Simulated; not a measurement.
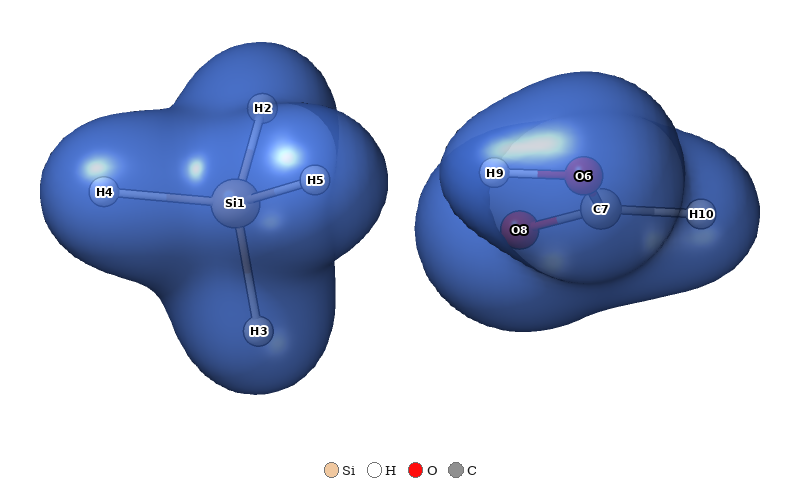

Figure 1: SiH$_{4}$···CH$_{2}$O$_{2}$ (SMILES [SiH4].OC=O). Isosurface of the electron density at 0.15 e/Å³ (blue), seen from one side.

Geometry: PBE0-D4/def2-TZVP.

All numbers below come from an electronic-structure code, RKS PBE0-D4/def2-TZVPPD.

The calculation's input:

```
crystal:
  periodic: [false, false, false]
  atoms:
    - {symbol: Si, position_ang: [0.006098, -0.221091, -1.834125]}
    - {symbol: H, position_ang: [0.171186, -1.628734, -1.407807]}
    - {symbol: H, position_ang: [-1.392293, 0.238941, -1.684991]}
    - {symbol: H, position_ang: [0.435103, -0.073566, -3.249814]}
    - {symbol: H, position_ang: [0.905593, 0.651412, -1.022440]}
    - {symbol: O, position_ang: [0.750359, 0.787931, 1.857325]}
    - {symbol: C, position_ang: [-0.312299, 0.017426, 2.072323]}
    - {symbol: O, position_ang: [-0.939707, -0.547474, 1.223808]}
    - {symbol: H, position_ang: [0.911227, 0.802763, 0.898044]}
    - {symbol: H, position_ang: [-0.535069, -0.027606, 3.147575]}
basis:
  gaussian: {orbitals: "def2-TZVPPD.json"}
hamiltonian: {xc: pbe0, dispersion: d4}
output: {orbitals: {seedname: orbitals}}
```

Run with:

```sh
dft run in.yaml --threads 4 --pin off --events-out ev --progress --plain --max-ram 9574MiB
```

> Which contacts does the surface bridge?

At this value the surface falls into two separate pieces. It bridges the sampled C–O (1.20 Å), O–H (0.97 Å) and C–O (1.33 Å) contacts, where the density stays above the isovalue. It is pinched off along the sampled H···H (1.93 Å) contacts. On the grid the lowest density along these lines, outside the cores, is 0.08 e/Å³ (H···H, 1.93 Å), 3 e/Å³ (C–O, 1.20 Å), 2.4 e/Å³ (O–H, 0.97 Å) and 2.1 e/Å³ (C–O, 1.33 Å).

The PBE0-D4/def2-TZVPPD run behind this (10 atoms in its input) took 2.9 s of wall time on 4 threads of Arm Neoverse V1. The host was shared, so the time is rough. The program was a development build.
